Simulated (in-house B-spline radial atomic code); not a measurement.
The astatine ion At³⁺; electrons: [Xe] 4f14 5d10 6s2 6p2 (high spin). All runs are scalar-relativistic, spin-polarised and spherical, computed with an in-house B-spline radial code (spin-free X2C). Wanted, and plotted below: the eigenvalue (eV) of the 6s up orbital by 8 methods.

The deepest is LC-wPBE (−53.01) and the shallowest TPSSh (−48.65), a spread of 4.35 eV. In order (eV): LC-wPBE (−53.01), wB97X (−52.16), CAM-B3LYP (−51.31), r2SCAN0 (−50.33), PBE0 (−49.75), B97-1 (−49.31), HSE06 (−49.23), TPSSh (−48.65).

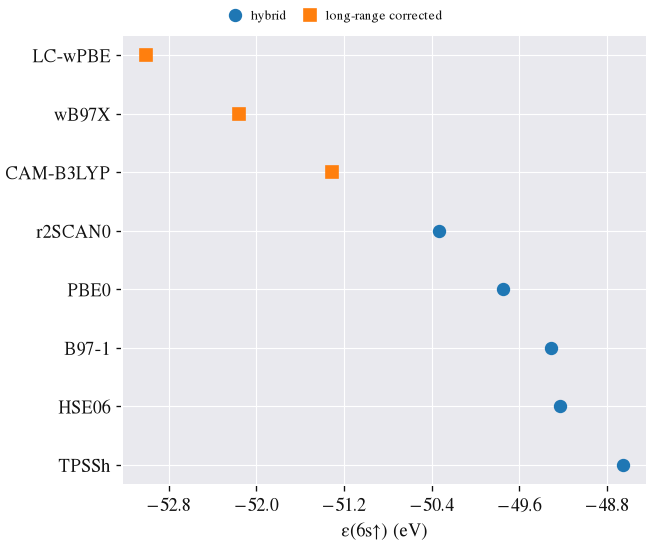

Time and hardware: 8 timed runs behind this took 1.3 to 9.2 s of wall time each (median 3.2 s), on one thread (processor not recorded).
